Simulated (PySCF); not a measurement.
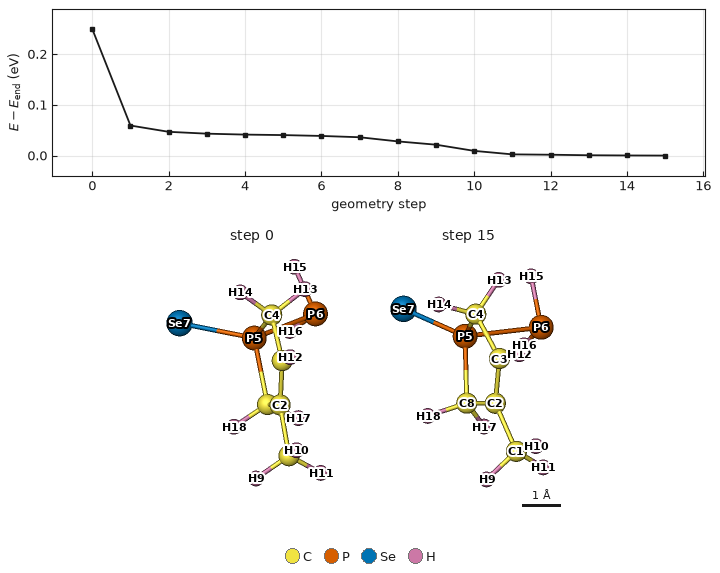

First and last geometry of a relaxation of C5H10P2Se, with the history of the run. A ball-and-stick model, seen from a free direction.

The start comes from GFN2-xTB. Its atoms were then displaced at random by about 0.01 Å.

Computed with PBE0-D3(BJ)/def2-SVP geometry optimisation, gas phase in PySCF 2.14.0, density-fitted response routines. 

What do the curves and the structures tell?

It converged. The largest move after the best rigid fit is that of H17, 0.84 Å. Largest moves by element: H 0.84 Å, Se 0.65 Å, P 0.62 Å, C 0.46 Å. Near-neighbour distances that change, for instance: P6–H15 1.382 → 1.428 Å, C3–C4 1.453 → 1.499 Å, P6–H16 1.388 → 1.428 Å, P5–P6 2.189 → 2.229 Å. Among the angles between lasting bonds that change: P6–P5–C8 105.8° → 100.8°, C4–P5–Se7 114.7° → 119.1°, C4–P5–P6 105.4° → 101.5°. Among other motions, torsion angles change about C4–P5 by about 30°, P5–C8 by about 30°, C3–C4 by about 25°. Over 15 geometry steps the energy falls by 0.249 eV. The run took 9.9 min on 1 thread of Arm Neoverse N1 (shared host).
